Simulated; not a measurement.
# ZnCd3O4: one candidate of a structure search

Aim: relax a trial structure of ZnCd3O4 and see where it ends.

Program: an electronic-structure code. Level of theory: DFT PBE, scalar-relativistic, plane waves, PAW. These are calculated values, not measurements.

**1. The structure to begin with**

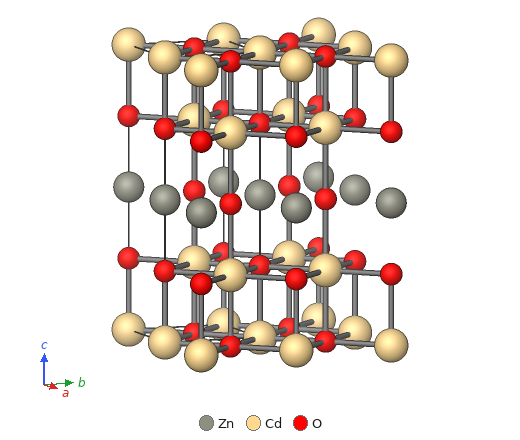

Start, viewed slightly off an axis; zinc grey, cadmium orange, oxygen red. 2×2×1 cells are drawn. Atoms on the faces are drawn again on the opposite ones.

Structure file:

```
Zn Cd O
1.0
     3.51569    0.00000    0.00000
     0.00000    3.51569    0.00000
     0.00000    0.00000    9.94387
Zn Cd O
1 3 4
Direct
  0.00000 0.00000 0.50000
  0.00000 0.00000 0.00000
  0.50000 0.50000 0.25000
  0.50000 0.50000 0.75000
  0.00000 0.00000 0.25000
  0.50000 0.50000 0.50000
  0.00000 0.00000 0.75000
  0.50000 0.50000 0.00000
```

The start is an ordering of an alloy on its end members' structure types: elements ordered on the sites of the ZnO type, Zn/Cd on Zn (P4/mmm, No. 123).

**2. Probe: one point on a coarse mesh**

File input.yaml:

```yaml
crystal:
  lattice:
    - [3.51568799, 0.0, 0.0]
    - [0.0, 3.51568799, 0.0]
    - [0.0, 0.0, 9.94386728]
  atoms:
    - { symbol: Zn, position: [0.0, 0.0, 0.5] }
    - { symbol: Cd, position: [0.0, 0.0, 0.0] }
    - { symbol: Cd, position: [0.5, 0.5, 0.25] }
    - { symbol: Cd, position: [0.5, 0.5, 0.75] }
    - { symbol: O, position: [0.0, 0.0, 0.25] }
    - { symbol: O, position: [0.5, 0.5, 0.5] }
    - { symbol: O, position: [0.0, 0.0, 0.75] }
    - { symbol: O, position: [0.5, 0.5, 0.0] }
basis:
  ecutwfc: 420
kpoints:
  mp_grid: { grid: [6, 6, 2] }
hamiltonian:
  xc: pbe
scf:
  occupations: { method: gaussian, width: 0.1 }
  lower_state_search: "off"
output:
  forces: true
  stress: true
  eigenvalues: true
```

The run is started by

```console
dft run input.yaml --threads 1 --pin off --max-ram 2560MiB --backend cpu --events-out ev --progress --plain --runs-dir out
```

Output (excerpt; [...] marks lines left out):

```text
[...]
SCF converged after 6 iterations
Free energy (F): -30349.174010 eV
[...]
E sigma→0 (E₀):  -30349.172083 eV
Entropy (-TS):   -0.003854 eV (-0.482 meV/atom)
Fermi energy:    8.377499 eV
[...]
--- Forces (eV/Å), atoms counted from 1 ---
  atom   1  Zn     0.00000000     0.00000000     0.00000000
  atom   2  Cd    -0.00000000     0.00000000     0.00000000
  atom   3  Cd     0.00000000     0.00000000     0.20037621
  atom   4  Cd     0.00000000     0.00000000    -0.20037621
  atom   5  O      0.00000000     0.00000000     0.43734356
  atom   6  O      0.00000000    -0.00000000     0.00000000
  atom   7  O      0.00000000     0.00000000    -0.43734356
  atom   8  O     -0.00000000     0.00000000     0.00000000
[...]
--- Stress (GPa, compression-positive) ---
      -15.451059       0.000000       0.000000
        0.000000     -15.451059       0.000000
        0.000000       0.000000     -15.580777
  P = ⅓ Tr σ = -15.4943 GPa (-154.943 kbar)
--- Band table (eV; the first three rows and the last of 20) ---
[...]
```

Wall time 24 s (1 thread of Intel Xeon at 2.50GHz (Skylake/Cascade Lake), shared host); peak memory 0.45 GiB.

The probe gives pressure -15.5 GPa, largest force 0.44 eV/Å, gap on this mesh none (metal). A guess like this is first relaxed loosely on the coarse mesh.

**3. Spin check on a coarse mesh**

Changes to input.yaml since step 2:

```diff
@@ -10,6 +10,6 @@
     - { symbol: Cd, position: [0.5, 0.5, 0.75] }
-    - { symbol: O, position: [0.0, 0.0, 0.25] }
-    - { symbol: O, position: [0.5, 0.5, 0.5] }
-    - { symbol: O, position: [0.0, 0.0, 0.75] }
-    - { symbol: O, position: [0.5, 0.5, 0.0] }
+    - { symbol: O, position: [0.0, 0.0, 0.25], spin: 1.0 }
+    - { symbol: O, position: [0.5, 0.5, 0.5], spin: 1.0 }
+    - { symbol: O, position: [0.0, 0.0, 0.75], spin: 1.0 }
+    - { symbol: O, position: [0.5, 0.5, 0.0], spin: 1.0 }
 basis:
@@ -27 +27,4 @@
   eigenvalues: true
+  populations: true
+magnetization:
+  spin_polarized: true
```

The run is started by

```console
dft run input.yaml --threads 1 --pin off --max-ram 2560MiB --backend cpu --events-out ev --progress --plain --runs-dir out
```

Output (excerpt; [...] marks lines left out):

```text
[...]
SCF converged after 23 iterations
Magnetization: 0.0000 μB (48.0000 up, 48.0000 down)
Absolute magnetization: 0.0000 μB (∫|ρ↑−ρ↓|, with the PAW one-centre terms)
Spin contamination: 0.0000 ħ² per cell (⟨S²⟩ above its minimum at these occupations)
[...]
Free energy (F): -30349.174010 eV
[...]
E sigma→0 (E₀):  -30349.172083 eV
Entropy (-TS):   -0.003854 eV (-0.482 meV/atom)
Fermi energy:    8.377441 eV
[...]
  P = ⅓ Tr σ = -15.4943 GPa (-154.943 kbar)
--- Band table (eV; the first three rows and the last of 40) ---
[...]
--- Löwdin populations: 8 sites ---
  site symbol       q [e]    m [muB]
     0     Zn     10.7496    -0.0000
     1     Cd     18.6852    -0.0000
     2     Cd     18.6799    -0.0000
     3     Cd     18.6799    -0.0000
     4      O      7.1231     0.0000
     5      O      7.1063     0.0000
     6      O      7.1231     0.0000
     7      O      7.1294    -0.0000
  spilling = 0.007536 (of n_electrons = 96.000000)
```

It took 78 s on 1 thread of Intel Xeon at 2.50GHz (Skylake/Cascade Lake), shared host; peak memory 0.55 GiB.

By site:

```csv
atom,Löwdin electrons
Zn1,10.75
Cd2,18.69
Cd3,18.68
Cd4,18.68
O5,7.12
O6,7.11
O7,7.12
O8,7.13
```

The Löwdin counts miss 0.72 of the 96 electrons, which the atomic orbitals do not span, so they are no charges.

The same cell is solved with trial moments on O. The largest site moment that stays is 0.00 μB and the cell's total 0.00 μB. The workflow keeps spin only above 0.25 μB on a site, so the next run goes without spin.

(Part 1 of 3 ends here.)
